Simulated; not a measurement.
```xyz
5

P    -0.4766   -0.5085    0.4416
S     0.7988    0.9742   -0.4800
H     0.2828   -1.6620    0.0307
H    -1.3944   -0.6461   -0.6604
H     0.8392    1.7688    0.6266
```

Method: RKS PBE/def2-SVPD.

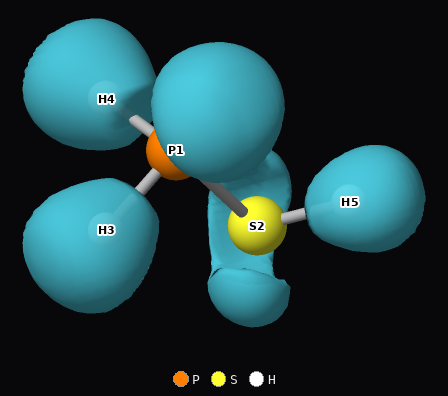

H₃PS. Isosurface of the ELF at 0.9 (cyan), seen at a tilt. Only the valence region is drawn (cores and ρ < 0.01 e/Å³ removed).

> Where are the electrons localised?

The ELF exceeds this value in three regions around hydrogen nuclei, one lobe on P, pointing away from the bonds (lone pairs) and one region wrapped around S (its lone pairs, merged into a ring or cap).

Values along some short contacts:
P–S (2.16 Å): the ELF peaks at about 0.90 between the atoms; a shared electron pair. S–H (1.36 Å): the ELF climbs to about 1 towards the hydrogen, as it does in any bond to H.

Timing: the PBE/def2-SVPD relaxation behind this (5 atoms in its input) took 13 s of wall time on one thread (processor not recorded). The program was a development build.
